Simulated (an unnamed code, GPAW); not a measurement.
# Geometry or basis: what sets the conductance of a Ti chain with an O atom bridging one bond

How well does a Ti chain with an O atom bridging one bond conduct once its atoms have relaxed, and how much do cheaper levels lose?

Calculated with GPAW 26.7.0 and the unnamed code; unnamed-code plane waves; relaxation of the junction with the lead ends held; PAW set soft_1, in the first sound run; inputs show where later runs differ.

## 1. Starting point

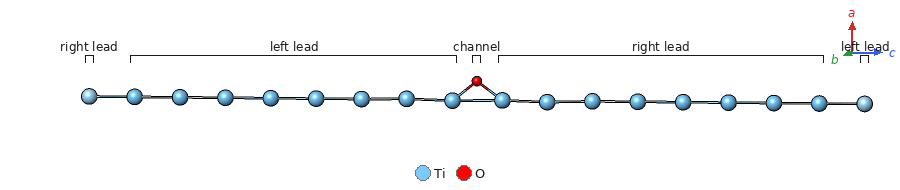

The cell as given, from the side, with the c axis across the page (titanium blue, oxygen red). Some periodic images of atoms are drawn too.

The cell holds 17 atoms: 16 Ti and 1 O. Its edges and angles: a = 9.000 Å, b = 9.000 Å, c = 37.000 Å, α = 90.0°, β = 90.0°, γ = 90.0°. Regions: left lead, 8 atoms (8 Ti); channel, 1 atom (1 O); right lead, 8 atoms (8 Ti). Vacuum lies along a and b. The structure is stacked along c, and the current runs across the ab planes.

## 2. Relaxing the atoms

Transmission follows bond lengths closely, so the atoms between the held lead ends are relaxed first, from a slightly shaken start that lets symmetry break.

File input.yaml:

```yaml
crystal:
  lattice:
    - [9.0, 0.0, 0.0]
    - [0.0, 9.0, 0.0]
    - [0.0, 0.0, 37.0]
  atoms:
    - { symbol: Ti, position: [0.5, 0.5, 0.0310810811] }
    - { symbol: Ti, position: [0.5, 0.5, 0.0932432432] }
    - { symbol: Ti, position: [0.5, 0.5, 0.1554054054] }
    - { symbol: Ti, position: [0.5, 0.5, 0.2175675676] }
    - { symbol: Ti, position: [0.5, 0.5, 0.2797297297] }
    - { symbol: Ti, position: [0.5, 0.5, 0.3418918919] }
    - { symbol: Ti, position: [0.5036708748, 0.5011281043, 0.4036162393] }
    - { symbol: Ti, position: [0.4957991938, 0.4936845958, 0.4662313283] }
    - { symbol: O, position: [0.6063015077, 0.4970928135, 0.4998200247] }
    - { symbol: Ti, position: [0.4998271799, 0.4924107239, 0.5345339026] }
    - { symbol: Ti, position: [0.493243848, 0.506198747, 0.596424785] }
    - { symbol: Ti, position: [0.5, 0.5, 0.6581081081] }
    - { symbol: Ti, position: [0.5, 0.5, 0.7202702703] }
    - { symbol: Ti, position: [0.5, 0.5, 0.7824324324] }
    - { symbol: Ti, position: [0.5, 0.5, 0.8445945946] }
    - { symbol: Ti, position: [0.5, 0.5, 0.9067567568] }
    - { symbol: Ti, position: [0.5, 0.5, 0.9689189189] }
kpoints:
  mp_grid: { grid: [1, 1, 2] }
hamiltonian:
  xc: pbe
  pseudopotentials: { kind: paw, paw: { folder: soft_1 } }
scf:
  occupations: { method: fermi_dirac, width: 0.1 }
relax:
  f_tol: 0.03
  max_steps: 80
  constraints: [{ sites: [0, 1, 2, 3, 4, 5, 11, 12, 13, 14, 15, 16] }]
```

Run with:

```console
> dft run input.yaml --threads 4 --pin off --max-ram 8192MiB --backend cpu --events-out ev --progress --plain --runs-dir out
```

Numbers of over 12 decimals in the logs are rounded to 6 here.

Log:

```text
Engine: dft, aarch64-unknown-linux-gnu
Pseudopotentials: kind: paw
Pseudopotential: Ti, paw, valence charge 12, recommended cutoff 420 eV (normal), soft_1/Ti.paw
Pseudopotential: O, paw, valence charge 6, recommended cutoff 420 eV (normal), soft_1/O.paw
Functional definition: PBE
  parameter kappa = 0.804
  parameter beta = 0.066725
  exchange = pbe_x(kappa = kappa, mu = beta*pi^2/3)
  correlation = pbe_c(beta = beta)
Crystal: 17 atoms, lattice volume = 2997.000 Å³
Basis set: ecut = 420 eV, 58559 PW (Γ), exchange–correlation on 128×128×500 points (8 copies of the dense FFT grid, shifted against one another)
Bands: 119, of which v1, the nominal top of the filled ones, is band 99 counted from 1 (98 counted from 0)
Symmetry: 1 space group operations
Space group: P1 (ITA 1), of the structure as read, at distance tolerance 1.4e-4 Å
k-points: 2
Non-local potential: Ti, projectors of the file, l = 0: 3, l = 1: 2, l = 2: 3, l = 3: 1
Non-local potential: O, projectors of the file, l = 0: 2, l = 1: 2, l = 2: 1
PAW form: soft (Blöchl's): semilocal exchange-correlation on the pseudo side does not see the compensation charge
PAW one-centre angular grid: Ti, 590 points (default); XC on 64 Gauss nodes
PAW one-centre angular grid: O, 110 points (default); XC on 64 Gauss nodes
Initial density: superposition of atomic densities (neutral atoms: chi_scale 0, normalization atom)
Initial wavefunctions: pseudopotential atomic-orbital guess
Functional: x = pbe(κ = 0.804, μ = 0.219515), c = pbe(β = 0.066725)
SCF iter   1: F=—  HF=-40532.501310 eV  |F-HF|=—  |Δ(HF+E_count)|=         —  Δρ=4.58e-2  dr2=9.57e1  ethr=3.10e-3  ⟨swp⟩=7.5  Hψ=1914  notcnv=0
automatic band count: the SCF goes on with 139 bands, as 119 were too few: the levels above may hold too much charge
preconditioner: auto → LDOS  [metal: Δε(μ)=0.082 eV  Ē_g=2.040 eV  σ=0.100 eV  W_gap=0.19  n_scr=288 (ndim 8)  ℏωp=5.3 eV  f_vac=0.657  D(μ)=35.15/eV (n_scr^D=148)  β→1.0]
SCF iter   2: F=—  HF=-40513.944679 eV  |F-HF|=—  |Δ(HF+E_count)|=    1.86e1  Δρ=4.57e-2  dr2=5.75e1  ethr=3.10e-3  ⟨swp⟩=24.5  Hψ=2507  notcnv=0  defer=4
SCF iter   3: F=—  HF=-40506.362346 eV  |F-HF|=—  |Δ(HF+E_count)|=    7.58e0  Δρ=8.61e-3  dr2=5.63e0  ethr=3.10e-3  ⟨swp⟩=4.0  Hψ=749  notcnv=0
SCF iter   4: F=—  HF=-40505.715923 eV  |F-HF|=—  |Δ(HF+E_count)|=   6.46e-1  Δρ=7.34e-3  dr2=2.44e0  ethr=2.84e-3  ⟨swp⟩=15.5  Hψ=1367  notcnv=0  defer=1
SCF iter   5: F=—  HF=-40505.328803 eV  |F-HF|=—  |Δ(HF+E_count)|=   3.87e-1  Δρ=2.70e-3  dr2=3.80e-1  ethr=1.23e-3  ⟨swp⟩=8.0  Hψ=706  notcnv=0  defer=4
SCF iter   6: F=—  HF=-40505.321094 eV  |F-HF|=—  |Δ(HF+E_count)|=   7.71e-3  Δρ=1.39e-3  dr2=1.15e-1  ethr=1.92e-4  ⟨swp⟩=3.5  Hψ=422  notcnv=0  defer=3
SCF iter   7: F=—  HF=-40505.323402 eV  |F-HF|=—  |Δ(HF+E_count)|=   2.31e-3  Δρ=8.72e-4  dr2=5.01e-2  ethr=5.79e-5  ⟨swp⟩=3.0  Hψ=320  notcnv=0  defer=1
SCF iter   8: F=—  HF=-40505.322966 eV  |F-HF|=—  |Δ(HF+E_count)|=   4.36e-4  Δρ=4.06e-4  dr2=1.06e-2  ethr=2.53e-5  ⟨swp⟩=2.0  Hψ=354  notcnv=0
SCF iter   9: F=—  HF=-40505.322350 eV  |F-HF|=—  |Δ(HF+E_count)|=   6.16e-4  Δρ=1.34e-4  dr2=1.20e-3  ethr=5.35e-6  ⟨swp⟩=2.5  Hψ=295  notcnv=0
SCF iter  10: F=—  HF=-40505.322426 eV  |F-HF|=—  |Δ(HF+E_count)|=   7.58e-5  Δρ=5.94e-5  dr2=2.48e-4  ethr=6.04e-7  ⟨swp⟩=7.0  Hψ=670  notcnv=0
SCF iter  11: F=—  HF=-40505.322432 eV  |F-HF|=—  |Δ(HF+E_count)|=   6.80e-6  Δρ=2.39e-5  dr2=3.05e-5  ethr=1.25e-7  ⟨swp⟩=3.0  Hψ=396  notcnv=0
SCF iter  12: F=-40505.322434 eV  HF=-40505.322443 eV  |F-HF|=9.25e-6  |Δ(HF+E_count)|=   1.10e-5  Δρ=1.23e-5  dr2=1.17e-5  ethr=1.14e-8  ⟨swp⟩=5.5  Hψ=784  notcnv=0
SCF 1 converged in 12 iterations: F = -40505.322434 eV  dr2 = 1.17e-5
  greatest PAW one-centre occupation: 0.999 electrons in one spin orbital (limit 2), on the Ti atom at site 7 (counted from 0), in its partial waves of l = 0
relax step   1: F+E_penalty+E_count = -40505.32243414 eV  Δ(F+E_penalty+E_count) = +0.000e0 eV  max|allowed force component| = 1.122e1 eV/Å  Δτ_max = 0.0000 Å  (12 SCF iters, dr2 threshold 2.25e-5 eV, accepted)
Bands: 139, of which v1, the nominal top of the filled ones, is band 99 counted from 1 (98 counted from 0)
Initial density: handed on by an earlier stage of this run
Initial wavefunctions: those handed on with the density
iter 1 solved again at ethr=2.04e-3 eV; its pass at ethr=3.10e-3 eV (dr2=4.05e0 eV) is discarded
SCF iter   1: F=—  HF=-40506.907244 eV  |F-HF|=—  |Δ(HF+E_count)|=         —  Δρ=7.46e-3  dr2=4.10e0  ethr=2.04e-3  ⟨swp⟩=1.0  Hψ=1186  notcnv=0
preconditioner: auto → LDOS  [metal: Δε(μ)=0.003 eV  Ē_g=1.975 eV  σ=0.100 eV  W_gap=0.01  n_scr=288 (ndim 8)  ℏωp=5.6 eV  f_vac=0.689  D(μ)=60.42/eV (n_scr^D=346)  β→1.0]
SCF iter   2: F=—  HF=-40506.841737 eV  |F-HF|=—  |Δ(HF+E_count)|=   6.55e-2  Δρ=4.17e-3  dr2=6.22e-1  ethr=2.04e-3  ⟨swp⟩=2.0  Hψ=428  notcnv=0
SCF iter   3: F=—  HF=-40506.755708 eV  |F-HF|=—  |Δ(HF+E_count)|=   8.60e-2  Δρ=1.94e-3  dr2=2.52e-1  ethr=3.14e-4  ⟨swp⟩=2.0  Hψ=566  notcnv=0
SCF iter   4: F=—  HF=-40506.742026 eV  |F-HF|=—  |Δ(HF+E_count)|=   1.37e-2  Δρ=8.31e-4  dr2=4.33e-2  ethr=1.27e-4  ⟨swp⟩=1.0  Hψ=278  notcnv=0
SCF iter   5: F=—  HF=-40506.740577 eV  |F-HF|=—  |Δ(HF+E_count)|=   1.45e-3  Δρ=2.68e-4  dr2=6.65e-3  ethr=2.19e-5  ⟨swp⟩=2.0  Hψ=286  notcnv=0
SCF iter   6: F=—  HF=-40506.740756 eV  |F-HF|=—  |Δ(HF+E_count)|=   1.79e-4  Δρ=1.14e-4  dr2=1.54e-3  ethr=3.36e-6  ⟨swp⟩=1.0  Hψ=278  notcnv=0
SCF iter   7: F=—  HF=-40506.740862 eV  |F-HF|=—  |Δ(HF+E_count)|=   1.06e-4  Δρ=5.32e-5  dr2=1.64e-4  ethr=7.78e-7  ⟨swp⟩=1.0  Hψ=278  notcnv=0
SCF iter   8: F=-40506.740846 eV  HF=-40506.740853 eV  |F-HF|=7.03e-6  |Δ(HF+E_count)|=   8.96e-6  Δρ=1.14e-5  dr2=1.03e-5  ethr=5.05e-8  ⟨swp⟩=3.0  Hψ=873  notcnv=0
SCF 2 converged in 8 iterations: F = -40506.740846 eV  dr2 = 1.03e-5
relax step   2: F+E_penalty+E_count = -40506.74084609 eV  Δ(F+E_penalty+E_count) = -1.418e0 eV  max|allowed force component| = 5.030e0 eV/Å  Δτ_max = 0.1708 Å  (8 SCF iters, dr2 threshold 1.00e-4 eV, accepted)
iter 1 solved again at ethr=1.09e-3 eV; its pass at ethr=3.10e-3 eV (dr2=2.15e0 eV) is discarded
SCF iter   1: F=—  HF=-40507.516421 eV  |F-HF|=—  |Δ(HF+E_count)|=         —  Δρ=6.55e-3  dr2=2.18e0  ethr=1.09e-3  ⟨swp⟩=1.0  Hψ=1265  notcnv=0
preconditioner: auto → LDOS  [metal: Δε(μ)=0.027 eV  Ē_g=1.917 eV  σ=0.100 eV  W_gap=0.07  n_scr=288 (ndim 8)  ℏωp=5.6 eV  f_vac=0.688  D(μ)=59.77/eV (n_scr^D=346)  β→1.0]
SCF iter   2: F=—  HF=-40507.520691 eV  |F-HF|=—  |Δ(HF+E_count)|=   4.27e-3  Δρ=3.93e-3  dr2=5.04e-1  ethr=1.09e-3  ⟨swp⟩=2.5  Hψ=525  notcnv=0
[...]
relax step  12: F+E_penalty+E_count = -40508.17707746 eV  Δ(F+E_penalty+E_count) = -6.435e-2 eV  max|allowed force component| = 7.786e-1 eV/Å  Δτ_max = 0.2000 Å  (8 SCF iters, dr2 threshold 1.00e-4 eV, accepted)
relax step  13: F+E_penalty+E_count = -40508.24696581 eV  Δ(F+E_penalty+E_count) = -6.989e-2 eV  max|allowed force component| = 3.132e-1 eV/Å  Δτ_max = 0.1946 Å  (8 SCF iters, dr2 threshold 1.00e-4 eV, accepted)
relax step  14: F+E_penalty+E_count = -40508.29976479 eV  Δ(F+E_penalty+E_count) = -5.280e-2 eV  max|allowed force component| = 3.273e-1 eV/Å  Δτ_max = 0.1947 Å  (9 SCF iters, dr2 threshold 1.59e-5 eV, accepted)
relax step  15: F+E_penalty+E_count = -40508.36089204 eV  Δ(F+E_penalty+E_count) = -6.113e-2 eV  max|allowed force component| = 2.283e-1 eV/Å  Δτ_max = 0.2000 Å  (9 SCF iters, dr2 threshold 1.73e-5 eV, accepted)
relax step  16: F+E_penalty+E_count = -40508.40717773 eV  Δ(F+E_penalty+E_count) = -4.629e-2 eV  max|allowed force component| = 1.252e-1 eV/Å  Δτ_max = 0.1957 Å  (9 SCF iters, dr2 threshold 2.53e-5 eV, accepted)
relax step  17: F+E_penalty+E_count = -40508.43094330 eV  Δ(F+E_penalty+E_count) = -2.377e-2 eV  max|allowed force component| = 1.288e-1 eV/Å  Δτ_max = 0.1989 Å  (10 SCF iters, dr2 threshold 4.72e-6 eV, accepted)
relax step  18: F+E_penalty+E_count = -40508.44869407 eV  Δ(F+E_penalty+E_count) = -1.775e-2 eV  max|allowed force component| = 8.436e-2 eV/Å  Δτ_max = 0.1943 Å  (10 SCF iters, dr2 threshold 4.99e-6 eV, accepted)
relax step  19: F+E_penalty+E_count = -40508.45753563 eV  Δ(F+E_penalty+E_count) = -8.842e-3 eV  max|allowed force component| = 1.982e-1 eV/Å  Δτ_max = 0.1977 Å  (10 SCF iters, dr2 threshold 3.05e-6 eV, accepted)
relax step  20: F+E_penalty+E_count = -40508.46550256 eV  Δ(F+E_penalty+E_count) = -7.967e-3 eV  max|allowed force component| = 9.983e-2 eV/Å  Δτ_max = 0.1949 Å  (9 SCF iters, dr2 threshold 1.69e-5 eV, accepted)
relax step  21: F+E_penalty+E_count = -40508.47070523 eV  Δ(F+E_penalty+E_count) = -5.203e-3 eV  max|allowed force component| = 1.015e-1 eV/Å  Δτ_max = 0.1961 Å  (9 SCF iters, dr2 threshold 2.53e-6 eV, accepted)
relax step  22: F+E_penalty+E_count = -40508.47274700 eV  Δ(F+E_penalty+E_count) = -2.042e-3 eV  max|allowed force component| = 7.485e-2 eV/Å  Δτ_max = 0.1538 Å  (10 SCF iters, dr2 threshold 2.62e-6 eV, accepted)
relax step  23: F+E_penalty+E_count = -40508.47380928 eV  Δ(F+E_penalty+E_count) = -1.062e-3 eV  max|allowed force component| = 4.343e-2 eV/Å  Δτ_max = 0.0391 Å  (8 SCF iters, dr2 threshold 3.04e-6 eV, accepted)
relax step  24: F+E_penalty+E_count = -40508.47516830 eV  Δ(F+E_penalty+E_count) = -1.359e-3 eV  max|allowed force component| = 5.601e-2 eV/Å  Δτ_max = 0.0534 Å  (10 SCF iters, accepted)
relax step  25: F+E_penalty+E_count = -40508.47542420 eV  Δ(F+E_penalty+E_count) = -2.559e-4 eV  max|allowed force component| = 7.379e-2 eV/Å  Δτ_max = 0.0628 Å  (9 SCF iters, dr2 threshold 1.06e-6 eV, accepted)
relax step  26: F+E_penalty+E_count = -40508.47549631 eV  Δ(F+E_penalty+E_count) = -7.211e-5 eV  max|allowed force component| = 4.082e-2 eV/Å  Δτ_max = 0.0256 Å  (7 SCF iters, dr2 threshold 5.44e-6 eV, accepted)
SCF iter   1: F=—  HF=-40508.475999 eV  |F-HF|=—  |Δ(HF+E_count)|=         —  Δρ=2.76e-4  dr2=4.55e-3  ethr=1.25e-5  ⟨swp⟩=2.0  Hψ=472  notcnv=0
preconditioner: auto → LDOS  [metal: Δε(μ)=0.005 eV  Ē_g=2.015 eV  σ=0.100 eV  W_gap=0.01  n_scr=288 (ndim 8)  ℏωp=5.6 eV  f_vac=0.689  D(μ)=58.51/eV (n_scr^D=346)  β→1.0]
SCF iter   2: F=—  HF=-40508.475824 eV  |F-HF|=—  |Δ(HF+E_count)|=   1.75e-4  Δρ=1.52e-4  dr2=9.96e-4  ethr=2.30e-6  ⟨swp⟩=2.0  Hψ=470  notcnv=0
SCF iter   3: F=—  HF=-40508.475682 eV  |F-HF|=—  |Δ(HF+E_count)|=   1.41e-4  Δρ=5.40e-5  dr2=1.73e-4  ethr=5.03e-7  ⟨swp⟩=2.0  Hψ=439  notcnv=0
SCF iter   4: F=—  HF=-40508.475685 eV  |F-HF|=—  |Δ(HF+E_count)|=   2.31e-6  Δρ=2.14e-5  dr2=2.85e-5  ethr=8.72e-8  ⟨swp⟩=2.0  Hψ=336  notcnv=0
SCF iter   5: F=—  HF=-40508.475597 eV  |F-HF|=—  |Δ(HF+E_count)|=   8.76e-5  Δρ=1.15e-5  dr2=9.93e-6  ethr=1.44e-8  ⟨swp⟩=2.5  Hψ=455  notcnv=0
SCF iter   6: F=—  HF=-40508.475598 eV  |F-HF|=—  |Δ(HF+E_count)|=   5.54e-7  Δρ=5.84e-6  dr2=1.94e-6  ethr=5.01e-9  ⟨swp⟩=2.0  Hψ=286  notcnv=0
SCF iter   7: F=—  HF=-40508.475598 eV  |F-HF|=—  |Δ(HF+E_count)|=   3.41e-8  Δρ=2.34e-6  dr2=2.88e-7  ethr=9.79e-10  ⟨swp⟩=2.0  Hψ=364  notcnv=0
SCF iter   8: F=-40508.475598 eV  HF=-40508.475598 eV  |F-HF|=3.05e-8  |Δ(HF+E_count)|=   8.34e-9  Δρ=9.77e-7  dr2=5.15e-8  ethr=5.05e-11  ⟨swp⟩=4.0  Hψ=751  notcnv=0
SCF 27 converged in 8 iterations: F = -40508.475598 eV  dr2 = 5.15e-8
relax step  27: F+E_penalty+E_count = -40508.47559758 eV  Δ(F+E_penalty+E_count) = -1.013e-4 eV  max|allowed force component| = 4.804e-3 eV/Å  Δτ_max = 0.0105 Å  (8 SCF iters, accepted)
SCF converged after 8 iterations
Free energy (F): -40508.475598 eV
Harris-Foulkes:  -40508.475598 eV  (|F-HF|=3.05e-8)
Internal energy: -40506.637377 eV  (E = F + TS)
E sigma→0 (E₀):  -40507.556487 eV
Entropy (-TS):   -1.838221 eV (-108.131 meV/atom)
Fermi energy:    -1.790135 eV
--- Per-component energies (eV) ---
  E_band       = -5467.020685
  E_kinetic    = 4715.709515
  E_local      = -48483.494821  (includes V_loc(G=0)·N_el)
  E_nonlocal   = 1088.449844
  E_hartree    = 21233.482190
  E_xc         = -1888.979594
  E_vxc        = -2362.231381  (∫ρ·V_xc dr)
  E_paw        = -16879.176143  (= ΣΔE_a)
  E_vpaw       = -2892.419564  (= ΣTr[D̂ρ^β])
  E_aug_tail   = -0.000506  (compensation charges beyond the density's cutoff)
  E_ewald      = -292.627863
  E_smearing   = -1.838221  (= −TS)
  E_closure    = 0.000000  (closes the sum)
  Σ components = -40508.475598   (vs F -40508.475598, Δ=0.00e0)
--- Forces (eV/Å), atoms counted from 1 ---
  atom   1  Ti    -0.00285443    -0.00145460    -0.07899981
  atom   2  Ti     0.00394670     0.00197097     0.12041302
  atom   3  Ti    -0.01557750    -0.01072143    -0.14502352
  atom   4  Ti     0.01428809     0.01006497     0.34215895
  atom   5  Ti     0.21188846     0.15960012    -1.11537399
  atom   6  Ti    -0.20143322    -0.15351100     1.05967760
  atom   7  Ti    -0.00059176     0.00036262     0.00099483
  atom   8  Ti     0.00011271    -0.00064382     0.00181579
  atom   9  O      0.00048879     0.00155124     0.00014572
  atom  10  Ti     0.00232377    -0.00264001    -0.00480439
  atom  11  Ti    -0.00071727     0.00115807     0.00102372
  atom  12  Ti    -0.27503370    -0.18882261    -0.33695874
  atom  13  Ti     0.26842458     0.18502373     0.21939295
  atom  14  Ti     0.00999653     0.00851547    -0.09915599
  atom  15  Ti    -0.02099189    -0.01437788    -0.03898555
  atom  16  Ti     0.00843499     0.00649951     0.09751981
  atom  17  Ti    -0.00280683    -0.00265531    -0.02399872
  max |Σ_I F_I| component: 1.58e-4 eV/Å
--- Relaxed structure (27 steps of the walk, 27 accepted, 0 SCFs on fresh bases) ---
  F+E_penalty+E_count = -40508.47559758 eV   max|allowed force component| = 4.804e-3 eV/Å
  atoms:
    - { symbol: Ti, position: [0.5, 0.5, 0.0310810811] }
    - { symbol: Ti, position: [0.5, 0.5, 0.0932432432] }
    - { symbol: Ti, position: [0.5, 0.5, 0.1554054054] }
    - { symbol: Ti, position: [0.5, 0.5, 0.217568] }
    - { symbol: Ti, position: [0.5, 0.5, 0.2797297297] }
    - { symbol: Ti, position: [0.5, 0.5, 0.3418918919] }
    - { symbol: Ti, position: [0.582157, 0.561780, 0.388254] }
    - { symbol: Ti, position: [0.619030, 0.588506, 0.484582] }
    - { symbol: O, position: [0.603993, 0.577206, 0.531032] }
    - { symbol: Ti, position: [0.622853, 0.588488, 0.584368] }
    - { symbol: Ti, position: [0.667360, 0.615989, 0.634477] }
    - { symbol: Ti, position: [0.5, 0.5, 0.6581081081] }
    - { symbol: Ti, position: [0.5, 0.5, 0.7202702703] }
    - { symbol: Ti, position: [0.5, 0.5, 0.782432] }
    - { symbol: Ti, position: [0.5, 0.5, 0.844595] }
    - { symbol: Ti, position: [0.5, 0.5, 0.9067567568] }
    - { symbol: Ti, position: [0.5, 0.5, 0.968919] }
```

It took 6.1 min on 4 threads of Arm Neoverse V2, shared host; peak memory 4.2 GiB; 24 min of CPU time.

This run has no spin polarisation, although Ti can carry a moment.

Relaxation path (22 of 27):

```
step  energy less that of the first step (eV)  largest force component (eV/Å)
   1                                   0.0000                         11.2219
   2                                  -1.4184                          5.0301
   3                                  -2.0964                          0.5882
   5                                  -2.3958                          0.7057
   6                                  -2.5014                          0.4476
   7                                  -2.5719                          0.2600
   8                                  -2.6429                          0.3061
  10                                  -2.7901                          0.1971
  11                                  -2.7903                          1.0826
  12                                  -2.8546                          0.7786
  13                                  -2.9245                          0.3132
  15                                  -3.0385                          0.2283
  16                                  -3.0847                          0.1252
  17                                  -3.1085                          0.1288
  18                                  -3.1263                          0.0844
  20                                  -3.1431                          0.0998
  21                                  -3.1483                          0.1015
  22                                  -3.1503                          0.0748
  23                                  -3.1514                          0.0434
  25                                  -3.1530                          0.0738
  26                                  -3.1531                          0.0408
  27                                  -3.1532                          0.0048
```

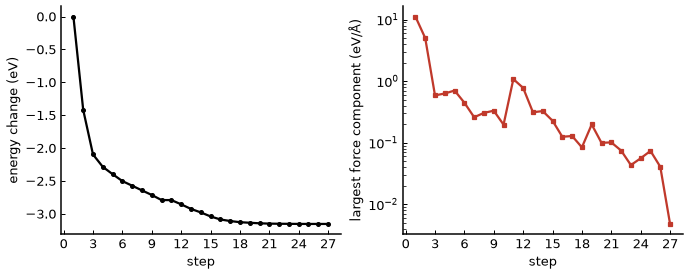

Energy and largest force along the relaxation.

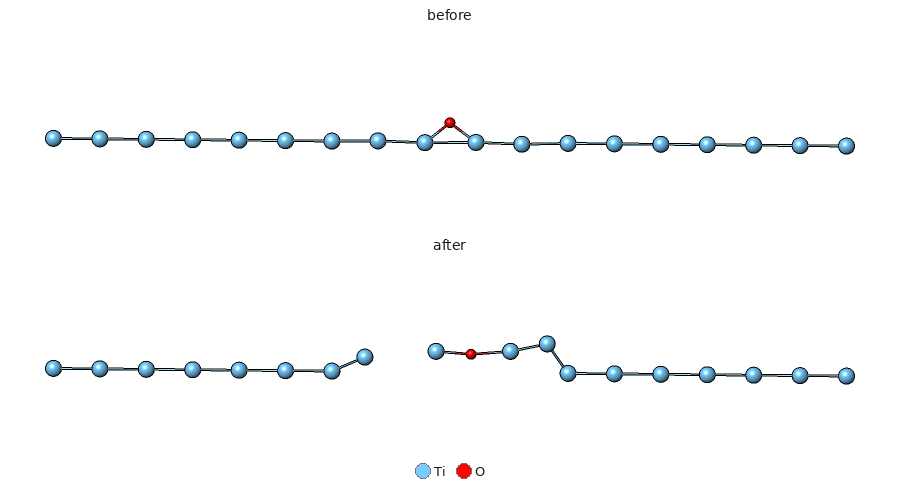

The structure before and after the relaxation, drawn at the same scale.

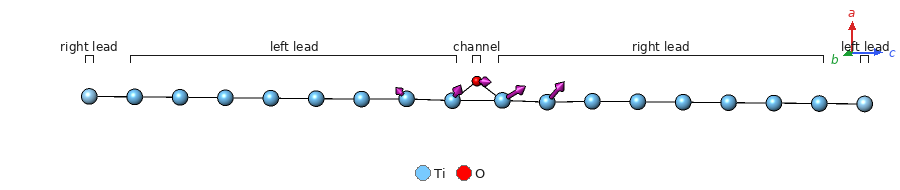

Displacements in the relaxation, scaled; the longest in the cell stands for 2.33 Å. Some periodic images of atoms are drawn too.

The atoms that moved most (Å):

```
atom      dx     dy      dz  length
Ti11   1.567  0.988   1.408   2.327
Ti10   1.107  0.865   1.844   2.318
 Ti8   1.109  0.853   0.679   1.555
  O9  -0.021  0.721   1.155   1.362
 Ti7   0.706  0.546  -0.568   1.058
```

This step gave:

```yaml
free_energy: -40508.4756 eV
smearing_term_ts: 1.838 eV
symmetry_operations: 1
```

The relaxation lowered the energy of the cell by 3.15 eV.

(Part 1 of 4 ends here.)

[Logs are printed without paths, hosts, clocks, repeated set-up lines and the standing remarks that a program may print on its own settings, such as how far it seeks lower states.]

[Hosts, paths, dates, database ids (printed as entryN), source tags and the programs' standing remarks are cut or masked in the printed files.]
